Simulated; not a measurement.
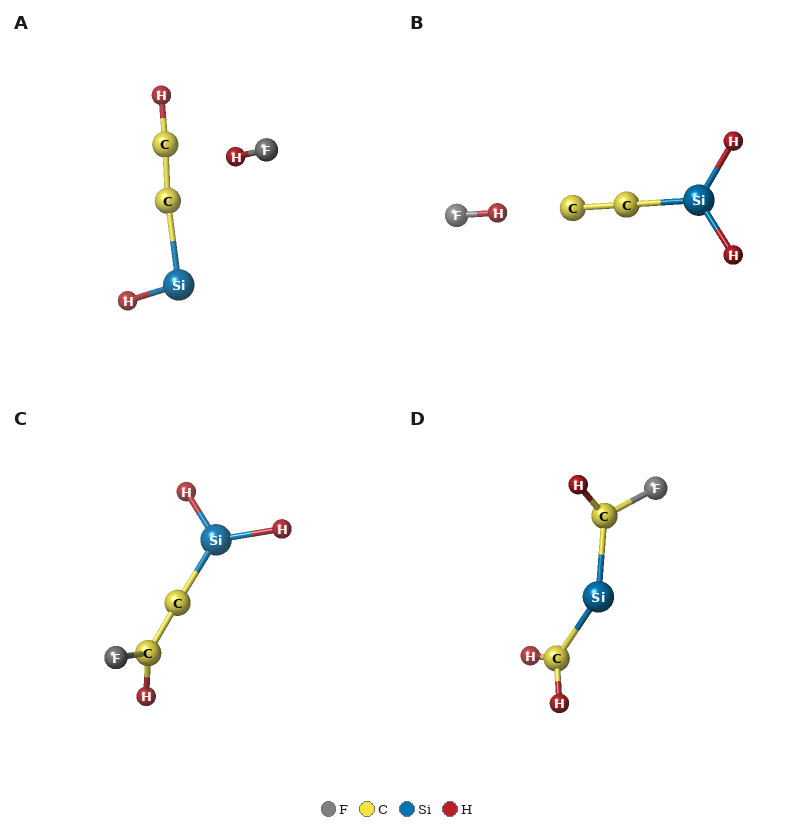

4 stationary structures of one formula. Geometries: PBE0-D4/def2-TZVP. Electronic energies: RHF-CCSD(T) (frozen core)/def2-TZVPP, without zero-point energy. No frequency run is at hand to confirm each as a minimum. Each is one conformer, not always the lowest.

> Which is lowest in energy, and by how much?

C is lowest (Cs); A lies 6.6 kcal/mol above it, D lies 24.8 kcal/mol above it (C1), B lies 34.5 kcal/mol above it.

Cost: 4 timed runs behind this (CCSD(T)/def2-TZVPP; inputs of 7 atoms) took 29 to 33 s of wall time each, on 2 threads of AMD EPYC 7R13. The hosts were shared, and the program was a development build.
